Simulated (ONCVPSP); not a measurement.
**Pseudopotential generation for copper: ONCV, LDA (Perdew-Wang 92)**

Do these settings give a usable potential? It is generated, then checked for transferability, scattering, ghosts and hardness.

The numbers are computed with ONCVPSP 4.0.1.1 (patched build) (LDA (Perdew-Wang 92), scalar-relativistic, spin-unpolarised reference atom).

### 1 The design

Typed settings, in words:

```
element                 : copper (Cu, Z = 29)
type                    : optimised norm-conserving Vanderbilt (ONCV)
frozen core             : [Ne]
valence charge          : 19
reference configuration : 3s2 3p6 3d10 4s1
partial waves           : 3s+4s: rc 1.45 bohr, ncon 4, nbas 8, qcut 8 1/bohr, 2 projectors; 3p: rc 0.70 bohr, ncon 4, nbas 7, qcut 13.9 1/bohr, 2 projectors, debl 2.6 Ha; 3d: rc 0.85 bohr, ncon 5, nbas 10, qcut 22.2 1/bohr, 2 projectors, debl 2.2 Ha
local potential         : polynomial inside 0.70 bohr (lpopt 5, dvloc0 6 Ha)
core correction         : Teter function, fcfact 3, rcfact 1.7
```

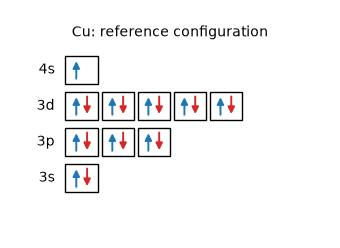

The outer shells as boxes. The arrows follow Hund's rule for the drawing; the calculation itself is spin-unpolarised.

The nodes and maxima of the atom's own shells, from an earlier all-electron run, set the scale for the radii.

All-electron outer shells of the reference configuration (LDA (PZ), scalar-relativistic, ld1.x):

```csv
shell,level (eV),outermost node (bohr),outermost maximum (bohr)
2p,-916.44,–,0.16
3s,-114.15,0.29,0.61
3p,-72.03,0.26,0.62
3d,-5.32,–,0.60
4s,-4.87,0.89,2.24
4p,-0.79,0.98,3.52
```

### 2 Generating the potential

File Cu.dat:

```
# ATOM AND REFERENCE CONFIGURATION
# atsym  z   nc   nv     iexc    psfile
  Cu 29.00    3    4  -001012      upf
#
#   n    l    f
    1    0    2.00
    2    0    2.00
    2    1    6.00
    3    0    2.00
    3    1    6.00
    3    2   10.00
    4    0    1.00
#
# PSEUDOPOTENTIAL AND OPTIMIZATION
# lmax
    2
#
#   l,   rc,      ep,       ncon, nbas, qcut
    0    1.45    0.00    4    8    8.00
    1    0.70    0.00    4    7   13.90
    2    0.85    0.00    5   10   22.20
#
# LOCAL POTENTIAL
# lloc, lpopt,  rc(5),   dvloc0
    4    5    0.70    6.00
#
# VANDERBILT-KLEINMAN-BYLANDER PROJECTORs
# l, nproj, debl
    0    2    2.80
    1    2    2.60
    2    2    2.20
#
# MODEL CORE CHARGE
# icmod, fcfact, rcfact
    3    3.00    1.70
#
# LOG DERIVATIVE ANALYSIS
# epsh1, epsh2, depsh
   -6.00    5.00    0.04
#
# OUTPUT GRID
# rlmax, drl
    6.00    0.01
#
# TEST CONFIGURATIONS
# ncnf
    4
# nvcnf
#   n    l    f
    4
    3    0    2.00
    3    1    6.00
    3    2   10.00
    4    0    0.00
#
    4
    3    0    2.00
    3    1    6.00
    3    2    9.00
    4    0    0.00
#
    4
    3    0    2.00
    3    1    6.00
    3    2    8.00
    4    0    0.00
#
    5
    3    0    2.00
    3    1    6.00
    3    2    9.00
    4    0    1.00
    4    1    1.00
#
```

Command:

```sh
oncvpsp.x < Cu.dat > Cu.out
```

What the program wrote to Cu.out (without the consistency checks and plot data):

```text
ONCVPSP  (Optimized Norm-Conservinng Vanderbilt PSeudopotential)
scalar-relativistic version 4.0.1.1, modified

#   n    l    f        energy (Ha)
    1    0    2.00    -3.2461996E+02
    2    0    2.00    -3.8968717E+01
    2    1    6.00    -3.3678021E+01
    3    0    2.00    -4.1949477E+00
    3    1    6.00    -2.6471307E+00
    3    2   10.00    -1.9566612E-01
    4    0    1.00    -1.7853985E-01

Reference configufation results
  iterations    39
  all-electron total energy (Ha)   -1.65226354D+03

Begin loop to  construct optimized pseudo wave functions
and semi-local pseudopoentials for all angular momenta

Calculating optimized projector #   1

 for l=   0

    Fraction of norm inside rc  0.985214
    Optimizing pswf for qcut=   8.01 a_B^-1,  ecut=  32.10 Ha
    Residual kinetic energy error=  2.80D-07 Ha

    Energy error per electron        Cutoff
         Ha          eV             Ha
         0.01000     0.27211       13.59
         0.00100     0.02721       17.68
         0.00010     0.00272       21.19
         0.00001     0.00027       23.95

Calculating optimized projector #   2

 for l=   0

    Fraction of norm inside rc  0.068300
    Optimizing pswf for qcut=   8.01 a_B^-1,  ecut=  32.10 Ha
    Residual kinetic energy error=  4.33D-06 Ha

    Energy error per electron        Cutoff
         Ha          eV             Ha
         0.01000     0.27211        8.79
         0.00100     0.02721       12.73
         0.00010     0.00272       16.42
         0.00001     0.00027       29.19

WARNING wellstate: negative energy specified for n= 4 l=  1
WARNING scattering state with energy  0.25000000
WARNING will be used for the first projector

   Wellstate for l =  1  n =  4
     eigenvalue =   0.2500
     asymptotic potential =   0.7500
     half-point radius =  3.5573

Calculating optimized projector #   1

 for l=   1

    Fraction of norm inside rc  0.486956
    Optimizing pswf for qcut=  13.87 a_B^-1,  ecut=  96.24 Ha
    Residual kinetic energy error=  3.82D-04 Ha

    Energy error per electron        Cutoff
         Ha          eV             Ha
         0.01000     0.27211       39.39
         0.00100     0.02721       85.84
         0.00010     0.00272      176.94
         0.00001     0.00027      293.79

Calculating optimized projector #   2

 for l=   1

    Fraction of norm inside rc  0.028648
    Optimizing pswf for qcut=  13.87 a_B^-1,  ecut=  96.24 Ha
    Residual kinetic energy error=  3.41D-05 Ha

    Energy error per electron        Cutoff
         Ha          eV             Ha
         0.01000     0.27211       24.48
         0.00100     0.02721       36.04
         0.00010     0.00272       82.75
         0.00001     0.00027      237.62

   Wellstate for l =  2  n =  4
     eigenvalue =   2.0043
     asymptotic potential =   2.5043
     half-point radius =  2.0989

Calculating optimized projector #   1

 for l=   2

    Fraction of norm inside rc  0.491152
    Optimizing pswf for qcut=  22.19 a_B^-1,  ecut= 246.14 Ha
    Residual kinetic energy error=  2.28D-05 Ha

    Energy error per electron        Cutoff
         Ha          eV             Ha
         0.01000     0.27211      127.66
         0.00100     0.02721      158.21
         0.00010     0.00272      186.28
         0.00001     0.00027     1074.72

Calculating optimized projector #   2

 for l=   2

    Fraction of norm inside rc  0.120807
    Optimizing pswf for qcut=  22.19 a_B^-1,  ecut= 246.14 Ha
    Residual kinetic energy error=  1.79D-08 Ha

    Energy error per electron        Cutoff
         Ha          eV             Ha
         0.01000     0.27211      118.69
         0.00100     0.02721      152.54
         0.00010     0.00272      180.35
         0.00001     0.00027      203.83

Construct Vanderbilt / Kleinmman-Bylander projectors

B matrix Hermiticity error, ll=   0
   1   2    4.2266E-04

  Orthonormal projector coefficients  1.2846E+01  1.8938E+00

B matrix Hermiticity error, ll=   1
   1   2    3.5787E-04

  Orthonormal projector coefficients  1.0032E+01  4.2349E+00

B matrix Hermiticity error, ll=   2
   1   2    3.6868E-04

  Orthonormal projector coefficients -2.6532E+01 -6.5596E+00

Model core correction analysis
  based on d2Exc/dn_idn_j

d2excae - all-electron derivatives

   -4.111604D-02   -3.848420D-02   -2.743010D-02   -1.784614D-03
   -3.848430D-02   -3.698857D-02   -2.694409D-02   -2.188155D-03
   -2.743036D-02   -2.694427D-02   -2.406293D-02   -7.434485D-03
   -1.784612D-03   -2.188100D-03   -7.431552D-03   -3.348891D-02

d2excps - pseudofunction derivatives with no core correction

   -5.019340D-02   -4.054732D-02   -3.174439D-02   -2.349604D-03
   -4.054764D-02   -3.974267D-02   -3.045895D-02   -2.242584D-03
   -3.174487D-02   -3.045914D-02   -2.643706D-02   -7.601465D-03
   -2.349750D-03   -2.242529D-03   -7.598534D-03   -3.352122D-02

rms 2nd derivative error    3.228504E-03

rmatch, rhocmatch    0.3397   95.1766

Teter function model core charge with specified parameters

d2excps - pseudofunction derivatives with core correction

   -3.800340D-02   -3.526039D-02   -2.703811D-02   -1.754388D-03
   -3.526032D-02   -3.625533D-02   -2.750009D-02   -2.009823D-03
   -2.703822D-02   -2.750025D-02   -2.383399D-02   -7.389181D-03
   -1.754377D-03   -2.009761D-03   -7.386245D-03   -3.349152D-02

rms 2nd derivative error    1.415557E-03

Pseudoatom total energy -198.592773

Diagnostic tests using Vanderbilt-Kleinman-Bylander pseudopotentials
  1 or more projectors used as specified by nproj input data

   l    rcore       rmatch      e in        delta e   norm test  slope test

   0   1.4532604   1.4973846  -4.1949477   0.0000056   1.0002480   1.0002150
   0   1.4532604   1.4973846  -0.1785398   0.0000021   1.0000243   1.0000179

   1   0.7004704   0.7217382  -2.6471307  -0.0000643   1.0002300   1.0003781
   1   0.7004704   0.7217382   0.2500000   0.0001384   1.0005447   1.0005447

   2   0.8533421   0.8792514  -0.1956661   0.0000054   1.0001447   1.0001187
   2   0.8533421   0.8792514   2.0043339  -0.0000387   1.0004240   1.0004240

 Testing for bound ghosts
   n   l    E NL Schr. Eq   E Basis Diag.   E Cutoff

   1   0       -4.194942       -4.194909    125.55
   2   0       -0.178538       -0.096773    125.55

   2   1       -2.647195       -2.628831    451.15

   3   2       -0.195661       -0.142187    760.26

 Testing for highly-localized positive-energy ghosts
       l    <radius>/rc     E Basis Diag.   E Cutoff

Test configuration 0

   n   l     f        eae           eps        diff
   1   0  2.0000 -324.61996195
   2   0  2.0000  -38.96871653
   2   1  6.0000  -33.67802090
   3   0  2.0000   -4.19494765   -4.19494201    5.64D-06
   3   1  6.0000   -2.64713068   -2.64719499   -6.43D-05
   3   2 10.0000   -0.19566612   -0.19566069    5.44D-06
   4   0  1.0000   -0.17853985   -0.17853771    2.13D-06

    Total energies and differences
      AE_ref= -1.65226354D+03  AE_tst= -1.65226354D+03  dif=  0.00D+00
      PS_ref= -1.98592773D+02  PS_tst= -1.98592773D+02  dif= -2.27D-13
      PSP excitation error=  2.27D-13

Test configuration 1

psatom: WARNING lschvkbb convergence error n,l,iter=   3   2  25
ea(ii),et,emin,emax -3.117207E-01 -3.428928E-01 -3.428928E-01 -3.428928E-01
run_config: WARNING for fully non-local PS atom, stg. 1
 WARNING no output for configuration 2

Test configuration 2

   n   l     f        eae           eps        diff
   1   0  2.0000 -325.56606652
   2   0  2.0000  -39.91728589
   2   1  6.0000  -34.62600406
   3   0  2.0000   -5.13741963   -5.13814036   -7.21D-04
   3   1  6.0000   -3.58579148   -3.58597385   -1.82D-04
   3   2  9.0000   -1.10195248   -1.10202681   -7.43D-05

    Total energies and differences
      AE_ref= -1.65226354D+03  AE_tst= -1.65115671D+03  dif=  1.11D+00
      PS_ref= -1.98592773D+02  PS_tst= -1.97485885D+02  dif=  1.11D+00
      PSP excitation error= -5.86D-05

Test configuration 3

psatom: WARNING lschvkbb convergence error n,l,iter=   3   2   3
ea(ii),et,emin,emax -1.956607E-01 -2.152268E-01 -2.152268E-01 -2.152268E-01
run_config: WARNING for fully non-local PS atom, stg. 1
 WARNING no output for configuration 4

Test configuration 4

   n   l     f        eae           eps        diff
   1   0  2.0000 -324.88816512
   2   0  2.0000  -39.25427274
   2   1  6.0000  -33.96159355
   3   0  2.0000   -4.46515840   -4.46679052   -1.63D-03
   3   1  6.0000   -2.91295545   -2.91349161   -5.36D-04
   3   2  9.0000   -0.43497308   -0.43484851    1.25D-04
   4   0  1.0000   -0.27092624   -0.27097969   -5.35D-05
   4   1  1.0000   -0.08295771   -0.08296245   -4.74D-06

    Total energies and differences
      AE_ref= -1.65226354D+03  AE_tst= -1.65200840D+03  dif=  2.55D-01
      PS_ref= -1.98592773D+02  PS_tst= -1.98337719D+02  dif=  2.55D-01
      PSP excitation error=  7.78D-05
```

It took 6.2 s on 1 thread of Neoverse-N1, shared host.

The projector energies used in the p channel were -2.647, 0.250 Ha; the program set a typed value aside.

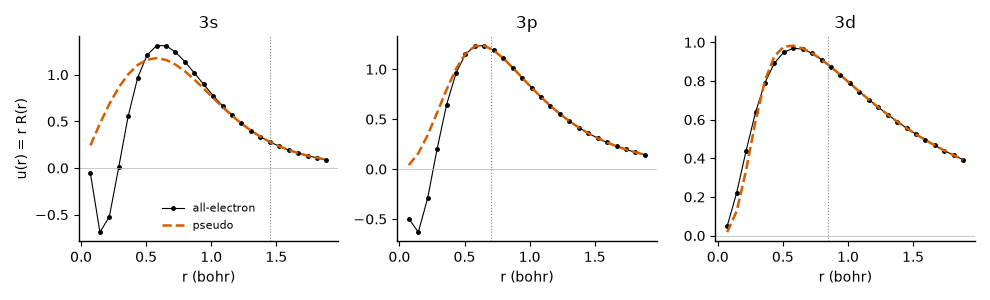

Bound waves of the atom and their pseudo partners (3s, 3p, 3d), with the matching radii dotted. The curves join 26 sampled radii, too few to resolve the innermost nodes.

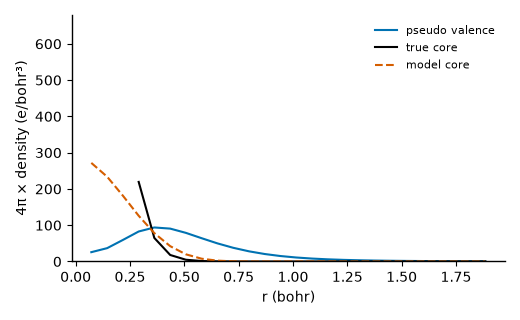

Valence density, true core and model core. The true core is left out near the nucleus, where the program caps it.

### 3 The configuration tests of the same run

2 tests gave no usable energy difference (3s2 3p6 3d10 4s0; 3s2 3p6 3d8 4s0).

The tests as a table, with energies relative to 3s2 3p6 3d10 4s1.

```csv
valence configuration,charge,ΔE all-electron (eV),error AE − PS (meV)
3s2 3p6 3d9 4s0,+2,30.118,-1.6
3s2 3p6 3d9 4s1 4p1,0,6.942,+2.1
```

### 4 Does it scatter like the atom?

Taken from the files of the generation run. The phase is arctan(r·R′/R) of the radial function R, unwrapped, with energies in Ha. A pole is an energy at which the radial function vanishes at the test radius. The pseudo phase is shifted by a multiple of π to meet the all-electron one at the reference energy. Levels narrower than the energy grid can be missing from the poles. The last column is the largest difference on the grid between −0.5 and +0.5 Ha.

| channel | radius (bohr) | reference (Ha) | poles AE | poles PS | window around the reference with phases within 0.05 rad (Ha) | largest difference near zero (rad) |
| --- | --- | --- | --- | --- | --- | --- |
| s | 1.47 | -0.18 | -4.01 | -4.01 | the whole range | 0.000 |
| p | 0.71 | -2.65 | none | none | the whole range | 0.000 |
| d | 0.86 | -0.20 | 3.52 | 3.52 | the whole range | 0.000 |

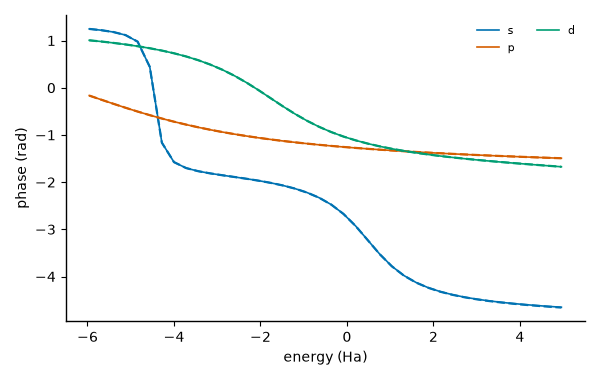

All-electron (solid) and pseudo (dashed) phases against energy.

### 5 Convergence and ghost test

Read off the output, the cutoffs (Ha) at which the residual kinetic energy of the hardest occupied pseudo-wave falls to 1 and 0.1 mHa per electron: 158 Ha and 186 Ha.

The program's own ghost test: no bound ghost flagged; no localised positive-energy state flagged.

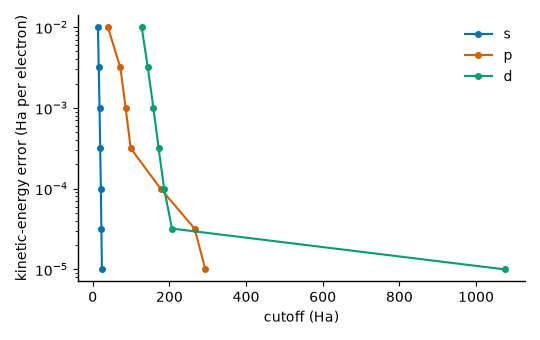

Convergence profile of the first projector's wave in each channel.

### 6 What came out

| quantity | value |
| --- | --- |
| cutoffs for 1 and 0.1 mHa per electron, occupied waves | 158 Ha and 186 Ha |
| bound ghosts | none found |
| GHOST(+) flags | none at low energy |
| largest test error (AE − PS) | +2.1 meV, for 3s2 3p6 3d9 4s1 4p1 (2 tests unsolved) |
| largest phase difference near zero energy, channels read | 0.000 rad |
| rms error of d²Exc/dn², without and with the model core | 3.23 and 1.42 mHa |
| projector energies reset by the program | p: -2.647, 0.250 Ha |

What this shows: By total energies transferability is very good where solved: the largest error is 2.1 meV on 6.9 eV, for 3s2 3p6 3d9 4s1 4p1. Of the tests 2 gave no usable energy difference, which is a warning in itself. By its cutoff, 158 Ha for the looser tolerance, it is very hard. At the looser tolerance the 3d wave is the slowest; 3p needs 86 Ha. The program's ghost test flags no bound state. Near zero energy the phases of the channels with partial waves agree within 0.001 rad. These are tests on the free atom; a crystal test is still owed.
